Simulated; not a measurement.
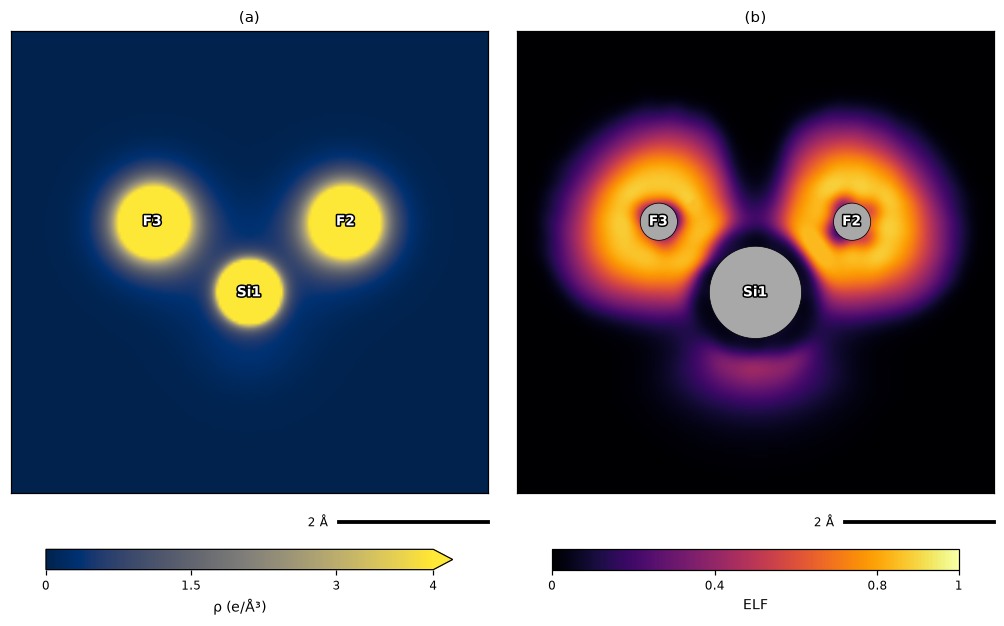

F$_{2}$H$_{2}$Si. (a) electron density; (b) ELF on the plane of atoms F2, Si1 and F3. Grey discs cover the atomic cores in the ELF map.

Level of theory: RKS r2SCANh/def2-SVP.

The calculation's input:

```
crystal:
  periodic: [false, false, false]
  atoms:
    - { symbol: Si, position_ang: [0.0, 0.0, 0.0] }
    - { symbol: F, position_ang: [0.0, 0.0, 1.59] }
    - { symbol: F, position_ang: [1.4994, 0.0, -0.5295] }
    - { symbol: H, position_ang: [-0.6877, 1.1914, -0.4862] }
    - { symbol: H, position_ang: [-0.6877, -1.1914, -0.4862] }
basis:
  gaussian: { orbitals: def2-SVP }
hamiltonian:
  xc: r2scanh
relax:
  f_tol: 0.02
  max_steps: 40
output:
  orbitals: {}
```

Launched as:

```sh
dft run input.yaml --threads 1 --pin off --max-ram 2048MiB --backend cpu --events-out ev --progress --plain --runs-dir out
```

The fields are those of the run's last geometry, not of the input's.

**What does the map show?**

- The plane passes through Si and F nuclei.
- Si–F (1.61 Å): the density is about 1 e/Å³ at the midpoint; the ELF peaks at about 0.85 in the valence shell of F, 0.7 Å from its nucleus, and is about 0.35 at the midpoint.
- The ELF also peaks beside F2 and F3, away from the bonds: lone-pair regions.

Time and hardware: the r2SCANh/def2-SVP relaxation behind this (5 atoms in its input) took 10 s of wall time on one thread of Arm Neoverse V1, with a peak memory of 0.12 GiB. The host was shared, so the time is rough. The program was a development build.
